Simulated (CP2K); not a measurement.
# PM3 run of CH5AlO2 (SMILES C[Al](O)O)

What is the vertical singlet–triplet gap of CH5AlO2 at PM3? 

The calculation is run with CP2K 2026.2.

7 further runs of the same task are left out: 6 that didn't finish, 1 set aside as unsound or not needed.

## 1. Starting point

CH5AlO2: 9 atoms, total charge 0, spin state singlet. As SMILES, `C[Al](O)O`. Geometry: relaxed at PBE0-D4/def2-TZVP. This is one conformer, not always the lowest.

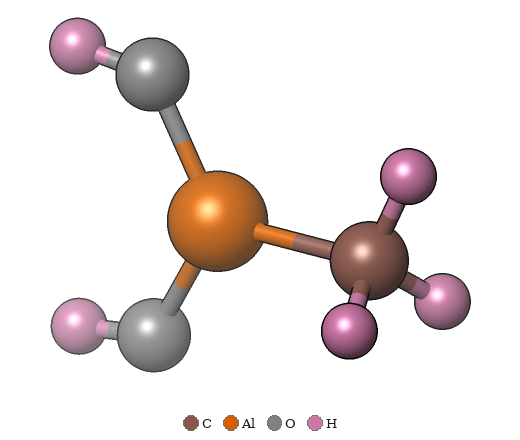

Viewed from a chosen angle; carbon brown, aluminium orange, oxygen grey, hydrogen pink.

## 2. The energy at PM3

gas.inp

```
&GLOBAL
    PROJECT gas
    RUN_TYPE ENERGY
    PRINT_LEVEL MEDIUM
&END GLOBAL

&FORCE_EVAL
    METHOD QS
    &DFT
        &QS
            METHOD PM3
            EPS_DEFAULT 1.0E-10
            &SE
                &COULOMB
                    CUTOFF [angstrom] 50
                    RC_RANGE [angstrom] 0
                &END COULOMB
                &EXCHANGE
                    CUTOFF [angstrom] 50
                    RC_RANGE [angstrom] 0
                &END EXCHANGE
            &END SE
        &END QS
        &POISSON
            PERIODIC NONE
            POISSON_SOLVER ANALYTIC
        &END POISSON
        &SCF
            SCF_GUESS ATOMIC
            EPS_SCF 1.0E-06
            MAX_SCF 30
            &OT
                MINIMIZER DIIS
                PRECONDITIONER FULL_ALL
            &END OT
            &OUTER_SCF
                EPS_SCF 1.0E-06
                MAX_SCF 8
            &END OUTER_SCF
        &END SCF
        &PRINT
            &MOMENTS
                PERIODIC F
                REFERENCE COM
                MAX_MOMENT 1
            &END MOMENTS
            &MO_CUBES
                NLUMO 5
                NHOMO -1
                WRITE_CUBE F
            &END MO_CUBES
            &HIRSHFELD OFF
            &END HIRSHFELD
        &END PRINT
    &END DFT
    &SUBSYS
        &CELL
            ABC 18 20.3 20.4
            PERIODIC NONE
        &END CELL
        &COORD
            SCALED T
            C    0.49682194   0.56843473   0.44018775
            Al   0.49814528   0.49884212   0.50487990
            O    0.55142472   0.43135640   0.49054902
            O    0.44634250   0.50728350   0.57392451
            H    0.48560750   0.54885493   0.39125588
            H    0.45484750   0.60556232   0.45147941
            H    0.55076361   0.59313325   0.43770686
            H    0.55645750   0.39443768   0.51917843
            H    0.44354250   0.47596823   0.60874412
        &END COORD
    &END SUBSYS
&END FORCE_EVAL
```

On the command line:

```
OMP_NUM_THREADS=1 cp2k.psmp -i gas.inp > gas.out 2>&1
```

Output:

```text
CP2K| version string:                                       CP2K version 2026.2
[...]
 GLOBAL| Method name                                                        CP2K
[...]
 GLOBAL| Run type                                                         ENERGY
[...]
                             - Atoms:                                          9
[...]
                             - Spherical basis functions:                     21
[...]
 Number of electrons:                                                         24
[...]
     1 OT DIIS     0.15E+00    0.0     0.40927420       -26.8019478809 -2.68E+01
[...]
     6 OT DIIS     0.15E+00    0.0     0.00000059       -30.7264650113 -3.96E-10
  *** SCF run converged in     6 steps ***
  Core-core repulsion energy [eV]:                           1261.16240525044168
  Core Hamiltonian energy [eV]:                             -1357.30004227312588
  Two-electron integral energy [eV]:                        -1479.94399390897593
  Electronic energy [eV]:                                   -2097.27203922761419
  Total energy [eV]:                                         -836.10963397717228
  Atomic reference energy [eV]:                               829.46542841911480
  Heat of formation [kcal/mol]:                              -153.21903221607013
[...]
 SE_DIPOLE| Moment [Debye]         -0.05519608       1.17147541      -1.08967541
 SE_DIPOLE| Derivative [a.u.]       0.00000000       0.00000000       0.00000000
 *** WARNING in qs_scf_post_se.F:140 :: Printing of MO cube files not ***
 *** implemented for Semi-Empirical method.                           ***
 ENERGY| Total FORCE_EVAL ( QS ) energy [hartree]            -30.726465011286830
[...]
```

Wall time 1.5 s (1 thread of Intel Xeon at 2.70GHz, shared host); peak memory 0.19 GiB.

## 3. The triplet

qs.inp

```
&GLOBAL
 PROJECT_NAME qs
 RUN_TYPE ENERGY
 PRINT_LEVEL MEDIUM
&END GLOBAL

&FORCE_EVAL
 METHOD QS
 &DFT
  MULTIPLICITY 3
  UKS T
  &QS
   METHOD PM3
   EPS_DEFAULT 1.0E-10
   &SE
    &COULOMB
     CUTOFF [angstrom] 50
     RC_RANGE [angstrom] 0
    &END COULOMB
    &EXCHANGE
     CUTOFF [angstrom] 50
     RC_RANGE [angstrom] 0
    &END EXCHANGE
   &END SE
  &END QS
  ! isolated system
  &POISSON
   PERIODIC NONE
   POISSON_SOLVER ANALYTIC
  &END POISSON
  ! self-consistent field
  &SCF
   SCF_GUESS ATOMIC
   EPS_SCF 1.0E-06
   MAX_SCF 30
   &OT
    MINIMIZER DIIS
    PRECONDITIONER FULL_ALL
   &END OT
   &OUTER_SCF
    EPS_SCF 1.0E-06
    MAX_SCF 8
   &END OUTER_SCF
  &END SCF
  ! extra output
  &PRINT
   &MOMENTS
    PERIODIC F
    REFERENCE COM
    MAX_MOMENT 1
   &END MOMENTS
   &MO_CUBES
    NLUMO 5
    NHOMO -1
    WRITE_CUBE F
   &END MO_CUBES
   &HIRSHFELD OFF
   &END HIRSHFELD
  &END PRINT
 &END DFT
 ! structure
 &SUBSYS
  ! vacuum box
  &CELL
   ABC 18 20.3 20.4
   PERIODIC NONE
  &END CELL
  &COORD
   SCALED T
   C    0.49682194   0.56843473   0.44018775
   Al   0.49814528   0.49884212   0.50487990
   O    0.55142472   0.43135640   0.49054902
   O    0.44634250   0.50728350   0.57392451
   H    0.48560750   0.54885493   0.39125588
   H    0.45484750   0.60556232   0.45147941
   H    0.55076361   0.59313325   0.43770686
   H    0.55645750   0.39443768   0.51917843
   H    0.44354250   0.47596823   0.60874412
  &END COORD
 &END SUBSYS
&END FORCE_EVAL
```

On the command line:

```
OMP_NUM_THREADS=1 cp2k.psmp -i qs.inp -o qs.out
```

Output:

```text
CP2K| version string:                                       CP2K version 2026.2
[...]
 GLOBAL| Method name                                                        CP2K
[...]
 GLOBAL| Run type                                                         ENERGY
[...]
                             - Atoms:                                          9
[...]
                             - Spherical basis functions:                     21
[...]
 Number of electrons:                                                         13
[...]
     1 OT DIIS     0.15E+00    0.1     0.20646152       -26.7938054095 -2.68E+01
[...]
    19 OT DIIS     0.15E+00    0.0     0.00000095       -30.6273659002  6.62E-10
  *** SCF run converged in    19 steps ***
  Core-core repulsion energy [eV]:                           1261.16240525044168
  Core Hamiltonian energy [eV]:                             -1353.11263535812782
  Two-electron integral energy [eV]:                        -1482.92555983483044
  Electronic energy [eV]:                                   -2094.57541527554304
  Total energy [eV]:                                         -833.41301002510136
  Atomic reference energy [eV]:                               829.46542841911480
  Heat of formation [kcal/mol]:                               -91.03340165773727
[...]
 SE_DIPOLE| Moment [Debye]         -0.04302979      -0.08942077       0.06864810
 SE_DIPOLE| Derivative [a.u.]       0.00000000       0.00000000       0.00000000
 *** WARNING in qs_scf_post_se.F:140 :: Printing of MO cube files not ***
 *** implemented for Semi-Empirical method.                           ***
 ENERGY| Total FORCE_EVAL ( QS ) energy [hartree]            -30.627365900183694
[...]
```

Wall time 2.5 s (1 thread of Intel Xeon at 2.70GHz, shared host); peak memory 0.19 GiB.

## 4. Results

Level: PM3.

| quantity | value |
| --- | --- |
| singlet: total energy | -30.72647 Eh |
| singlet: dipole moment | 1.60 D |
| singlet: heat of formation | -153.2 kcal/mol |
| triplet: total energy | -30.62737 Eh |
| triplet: dipole moment | 0.12 D |
| triplet: heat of formation | -91.0 kcal/mol |
| vertical energy of the triplet above the singlet | 2.697 eV |

**Reading.** At this shape the triplet lies 2.70 eV (62 kcal/mol) above the singlet.
